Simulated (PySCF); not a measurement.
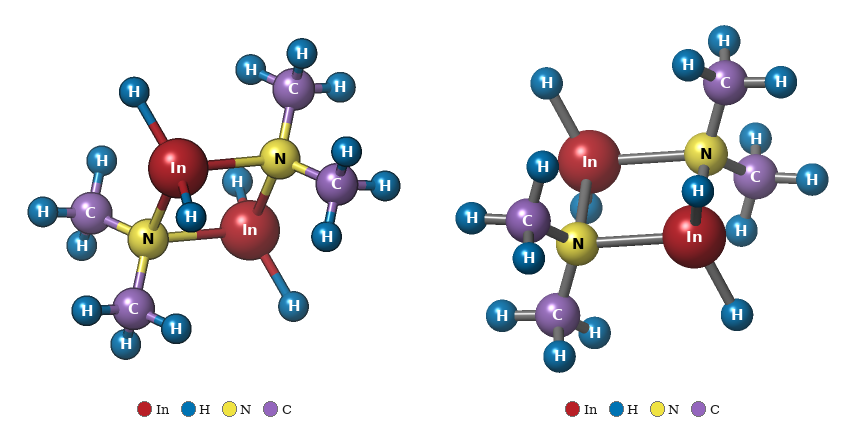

Two views of one molecule.

The computed structure is the end point of a PBE0-D3(BJ)/def2-SVP optimisation. No frequency run is at hand to confirm it as a minimum.

Description:

Formula C4H16In2N2. Coordination, clear cases only: 4 C tetrahedral.

Timing: the PBE0-D3(BJ)/def2-SVP geometry optimisation behind this needed 6.3 min of wall time on one thread of Arm Neoverse V1. Shared host.
